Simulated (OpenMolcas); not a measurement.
# BN: excited-state calculation

The run: excited-state calculation of BN (boron nitride), multiplicity 3. Method and program: RASPT2/ANO-L-VDZP (OpenMolcas 26.06).

The run did not end well. The geometry comes from this level: PBE0-D4/def2-TZVP.

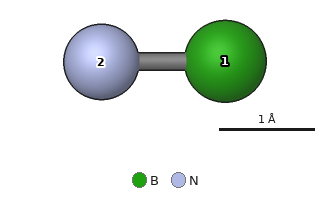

The structure as given in the input (ball-and-stick view, seen on its broad side; atoms are numbered from 1 in the order of the input). Bond lengths as drawn: B–N 1.32 Å.

## Input
```
* BN RASPT2
&GATEWAY
Coord
2
bohr
B      0.00000000     0.00000000    -0.04444636
N      0.00000000     0.00000000     2.44143167
Basis=ANO-L-VDZP
Group=NoSym
RICD
&SEWARD
&RASSCF
FileOrb=$CurrDir/step2.RasOrb
Spin=3
Nactel=8 3 3
Inactive=2
Ras1=2
Ras2=5
Ras3=5
CIRoot=5 5 1
OrbListing=NoCore
OrbAppear=Compact
&CASPT2
Multistate=all
NoMultistate
```

Run on 1 thread of Arm Neoverse N1, 16 GiB of memory available, shared host.

Launch command:
```bash
export MOLCAS_MEM=1860
pymolcas step5.input > step5.log
```

## What the program printed
```
--- Start Module: gateway ---

                                              &GATEWAY

                       available to each process: 1.9 GB of memory, 1 thread

++    Symmetry information:
      ---------------------

                    Character Table for C1

                             E
                    a        1  x, y, xy, Rz, z, xz, Ry, yz, Rx, I
--

++    Basis set information:
      ----------------------

      Basis set label: B.ANO-L...3S2P1D.

      Electronic valence basis set:
      ------------------
      Associated Effective Charge   5.000000 au
      Associated Actual Charge      5.000000 au
      Nuclear Model: Point charge

      Shell  nPrim  nBasis  Cartesian Spherical Contaminant
         s      14       3        X
         p       9       2        X
         d       4       1                 X

      Basis set label: N.ANO-L...3S2P1D.

      Electronic valence basis set:
      ------------------
      Associated Effective Charge   7.000000 au
      Associated Actual Charge      7.000000 au
      Nuclear Model: Point charge

      Shell  nPrim  nBasis  Cartesian Spherical Contaminant
         s      14       3        X
         p       9       2        X
         d       4       1                 X
--

++    Molecular structure info:
      -------------------------

                    ************************************************
                    **** Cartesian Coordinates / bohr, angstrom ****
                    ************************************************

     Center  Label                x              y              z                     x              y              z
        1      B1               0.000000       0.000000      -0.044446              0.000000       0.000000      -0.023520
        2      N2               0.000000       0.000000       2.441432              0.000000       0.000000       1.291950
--

            Nuclear Potential Energy             14.07953229 au

--- Stop Module: gateway /rc=_RC_ALL_IS_WELL_ ---

--- Start Module: seward ---

                                              &SEWARD

                       available to each process: 1.9 GB of memory, 1 thread

               SEWARD will generate:
                  Multipole Moment integrals up to order  2
                  Kinetic Energy integrals
                  Nuclear Attraction integrals (point charge)
                  One-Electron Hamiltonian integrals
                  Velocity integrals
                  Orbital angular momentum around (  0.0000   0.0000   1.3473 )
                  Velocity quadrupole around (  0.0000   0.0000   1.3473 )
                  RI decomposed two-electron repulsion integrals stored Cholesky style
                   - acCD auxiliary basis
                   - CD Threshold:   1.00E-04

                   Integrals are discarded if absolute value <: 1.00E-14
                   Integral cutoff threshold is set to       <: 1.00E-16

            Nuclear Potential Energy             14.07953229 au

      Basis set specifications :
      Symmetry species         a
      Basis functions           28

--- Stop Module: seward /rc=_RC_ALL_IS_WELL_ ---

--- Start Module: rasscf ---

                                              &RASSCF

                       available to each process: 1.9 GB of memory, 1 thread

      Header of the ONEINT file:
      --------------------------

      OrdInt status: non-squared

      Cartesian coordinates in angstrom:
      -----------------------------------------------------
      No.  Label        X            Y            Z
      -----------------------------------------------------
       1   B1         0.00000000   0.00000000  -0.02352000
       2   N2         0.00000000   0.00000000   1.29195000
      -----------------------------------------------------
      Nuclear repulsion energy =   14.07953229

++    Wave function specifications:
      -----------------------------

      Number of closed shell electrons           4
      Number of electrons in active shells       8
      Max number of holes in RAS1 space          3
      Max nr of electrons in RAS3 space          3
      Number of inactive orbitals                2
      Number of active orbitals                 12
      Number of secondary orbitals              14
      Spin quantum number                      1.0
      State symmetry                             1
--

++    Orbital specifications:
      -----------------------

      Symmetry species                           1
                                                 a
      Frozen orbitals                            0
      Inactive orbitals                          2
      Active orbitals                           12
      RAS1 orbitals                              2
      RAS2 orbitals                              5
      RAS3 orbitals                              5
      Secondary orbitals                        14
      Deleted orbitals                           0
      Number of basis functions                 28
--

++    CI expansion specifications:
      ----------------------------

      Number of CSFs                         56483
      Number of determinants                 87850
      Number of root(s) required                 5
      Root chosen for geometry opt.              5
      CI roots used                              1     2     3     4     5
      weights                                0.200 0.200 0.200 0.200 0.200
      highest root included in the CI            5
      max. size of the explicit Hamiltonian    200
--

++    Optimization specifications:
      ----------------------------

      RASSCF algorithm: LK RI/DF
      Maximum number of macro iterations       200
      Maximum number of SX iterations          100
      Threshold for RASSCF energy            1.000E-08
      Threshold for max MO rotation          1.000E-01
      Threshold for max BLB element          1.000E-04
      Level shift parameter                  5.000E-01
      Make Quasi-Newton update
--

      The MO-coefficients are taken from the file:
      step2.RasOrb
      Title: RASSCF average (pseudo-natural) orbitals

      Total molecular charge    0.00

      ************************************************************************************************************************
      *                                            Wave function control section                                             *
      ************************************************************************************************************************

                                         RASSCF iterations: Energy and convergence statistics
                                         ----------------------------------------------------

          iter iter root      energy       change     param      element    value   shift minimum  type update hh:mm:ss
 Nr of preliminary CI iterations:   7
 ###############################################################################
 ###    WARNING: Large orbital rotation.                                     ###
 ###############################################################################
      Molecular orbital  11 of symmetry 1 MO space 2  weight is    0.262789
        1   1   31    0   -79.05091394    0.00E+00  -6.88E-01*   4  23 1  7.39E-03*  0.52   0.00    SX    NO    0:00:21
        2   5   11    0   -79.07224148   -2.13E-02*  2.79E-01*  12  26 1 -4.11E-03*  0.53   0.00    SX    NO    0:00:14
        3   4   11    0   -79.07925106   -7.01E-03*  1.65E-01*  13  27 1 -3.49E-03*  0.53   0.00    SX    NO    0:00:11
        4   5   11    0   -79.08202578   -2.77E-03*  1.12E-01*   5  16 1 -2.81E-03*  0.53   0.00    SX    NO    0:00:12
        5   6   11    0   -79.08344257   -1.42E-03*  1.05E-01*   4  15 1 -2.28E-03*  0.53   2.50    LS   YES    0:00:13
        6   6   10    0   -79.08436508   -9.23E-04*  1.01E-01*   5  27 1 -2.50E-03*  0.53   2.50    LS   YES    0:00:13
        7   6   10    0   -79.08487233   -5.07E-04*  8.36E-02    5  27 1 -3.21E-03*  0.53   1.88    QN   YES    0:00:13
        8   8   10    0   -79.08558021   -7.08E-04* -1.33E-01*   5  27 1 -2.29E-03*  0.54   2.50    QN   YES    0:00:16
        9   9   10    0   -79.08682915   -1.25E-03* -1.62E-01*  14  28 1  2.36E-03*  0.54   2.46    QN   YES    0:00:17
       10  10   12    0   -79.08806854   -1.24E-03* -1.26E-01*   6  15 1  3.79E-03*  0.55   1.43    QN   YES    0:00:17
       11   7   13    0   -79.08880972   -7.41E-04* -8.75E-02    6  15 1  4.65E-03*  0.55   1.38    QN   YES    0:00:15
       12   7   11    0   -79.08959823   -7.89E-04* -9.20E-02    6  15 1  3.90E-03*  0.55   2.16    QN   YES    0:00:15
       13  10   10    0   -79.09050320   -9.05E-04* -5.78E-02    5  27 1  2.58E-03*  0.55   1.82    LS   YES    0:00:16
       14   9   10    0   -79.09073273   -2.30E-04* -5.82E-02    3  28 1 -2.19E-03*  0.55   1.33    QN   YES    0:00:14
```

## What the run reported

| quantity | value |
| --- | --- |
| outcome | stopped at the time limit |
| basis functions | 28 |
| wall time | 3.7 min |
| peak memory | 0.085 GiB |

## Diagnosis

The run was cut off by its time limit, so the output is incomplete.
